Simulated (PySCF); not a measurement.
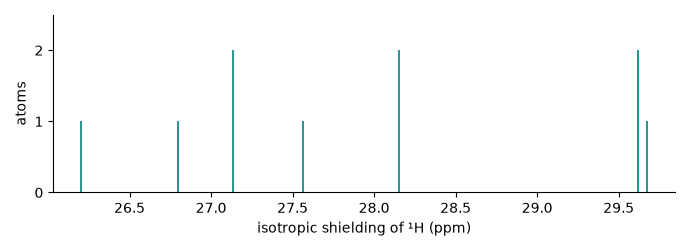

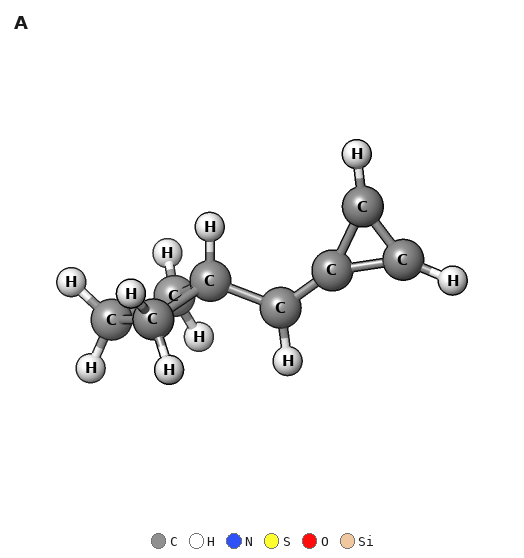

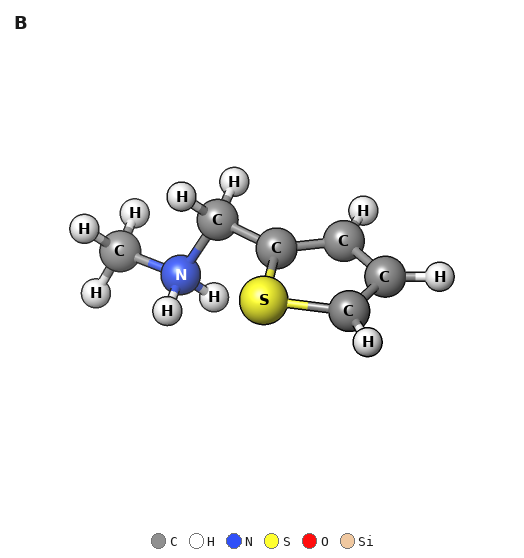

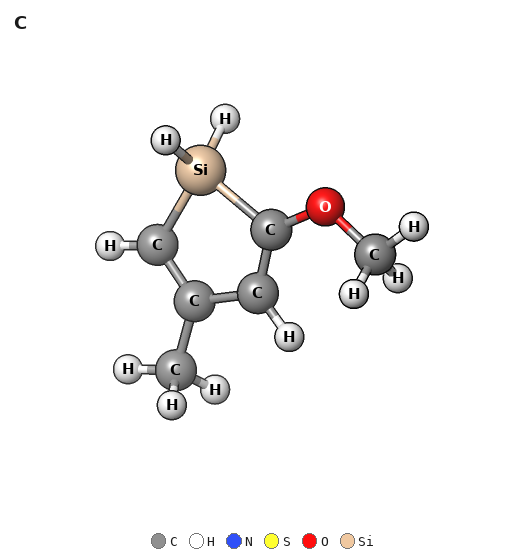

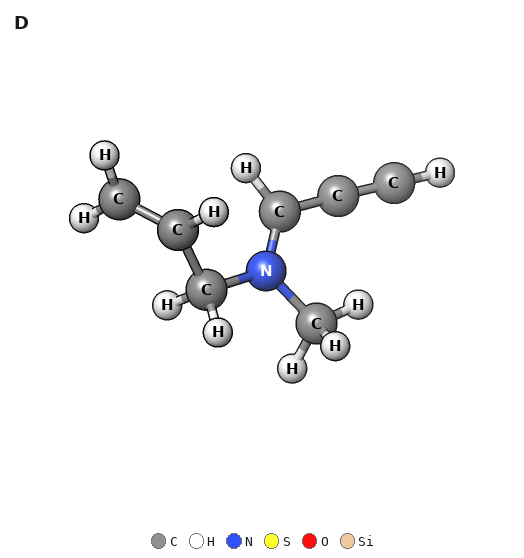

The sticks are computed shieldings of one of the molecules, for one fixed geometry (GFN2-xTB) with near-equal lines merged to their mean. Low shielding means a high chemical shift. Method: GIAO PBE0/pcSseg-1 NMR shielding, non-relativistic, gas phase (PySCF 2.14.0).

### Match the spectrum to a structure.

C, `COC1=CC(C)=C[SiH2]1`. Its 10 H atoms give lines at 26.20, 26.80, 27.13 (2 atoms), 27.57, 28.16 (2 atoms), 29.62 (2 atoms), 29.67 ppm.

The geometry is semi-empirical. Around Si such bond lengths and angles can be off by a tenth of an ångström or more and by several degrees, and values that hang on the shape move with them.

Run times: 4 timed runs behind this (PBE0/pcSseg-1 NMR shielding; inputs of 18 atoms) took 12 to 37 s of wall time each, on one thread of various AMD EPYC, Arm Neoverse and Intel Xeon processors. The hosts were shared with other jobs.
